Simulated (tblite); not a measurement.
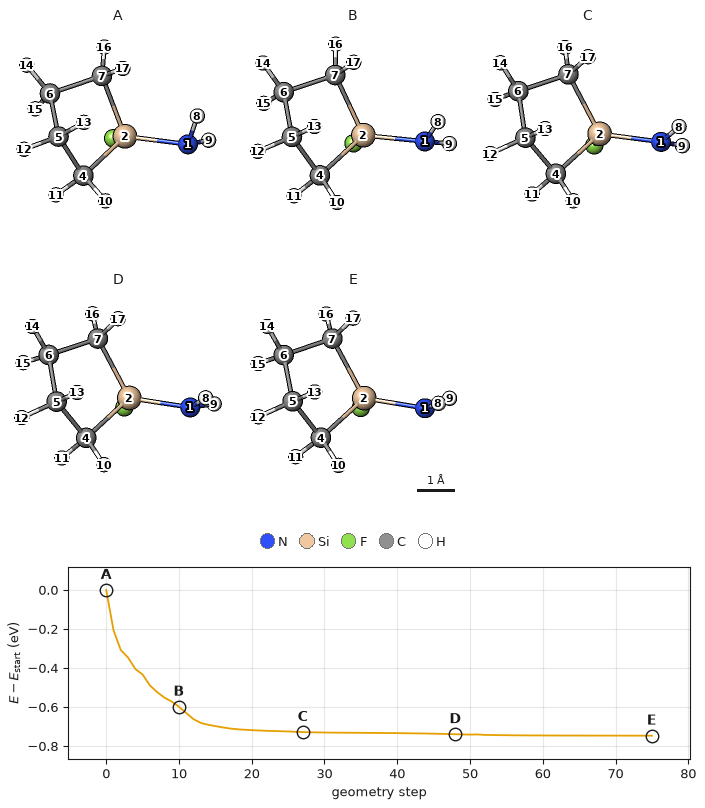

Frames of a relaxation of C4H10FNSi, marked on the history of the run. The picture is a ball-and-stick view, seen at a tilt.

The calculation used tblite, GFN2-xTB geometry optimisation, gas phase. 

Describe the path.

Answer. After 75 geometry steps the energy has fallen by 0.746 eV. The atom that moves furthest after the best rigid fit is an H atom (0.68 Å). By element the largest moves are H 0.68 Å, F 0.38 Å, C 0.23 Å, Si 0.13 Å, N 0.10 Å. Some distances before and after: N–Si 1.786 → 1.717 Å, H–N 1.064 → 1.005 Å, F–Si 1.661 → 1.623 Å, C–H 1.118 → 1.087 Å. Among the angles between lasting bonds that change: Si–N–H 106.7° → 120.4°, N–Si–C 110.9° → 122.5°, N–Si–F 113.8° → 102.4°. Among other motions, torsion angles change about C–C by about 20°. From step 0 to 10: an H atom moves most (0.25 Å), energy −0.598 eV. From step 10 to 27: an H atom moves most (0.22 Å), energy −0.130 eV. From step 27 to 48: an H atom moves most (0.26 Å), energy −0.011 eV. From step 48 to 75: an H atom moves most (0.17 Å), energy −0.007 eV.

| step | E − E(0), eV |
| --- | --- |
| 0 | 0.0000 |
| 1 | -0.2054 |
| 2 | -0.3071 |
| 3 | -0.3458 |
| 4 | -0.4044 |
| 5 | -0.4329 |
| 6 | -0.4885 |
| 7 | -0.5230 |
| 8 | -0.5509 |
| 9 | -0.5714 |
| 10 | -0.5978 |
| 13 | -0.6807 |
| 17 | -0.7092 |
| 20 | -0.7177 |
| 24 | -0.7231 |
| 27 | -0.7276 |
| 31 | -0.7304 |
| 34 | -0.7311 |
| 37 | -0.7321 |
| 41 | -0.7335 |
| 44 | -0.7350 |
| 48 | -0.7387 |
| 51 | -0.7397 |
| 54 | -0.7433 |
| 58 | -0.7446 |
| 61 | -0.7451 |
| 65 | -0.7455 |
| 68 | -0.7457 |
| 72 | -0.7459 |
| 75 | -0.7460 |

Cost: the GFN2-xTB geometry optimisation behind this (17 atoms in its input) took 0.83 s of wall time on one thread of Arm Neoverse N1, with a peak memory of 0.18 GiB. The host was shared with other jobs, which can slow a run.
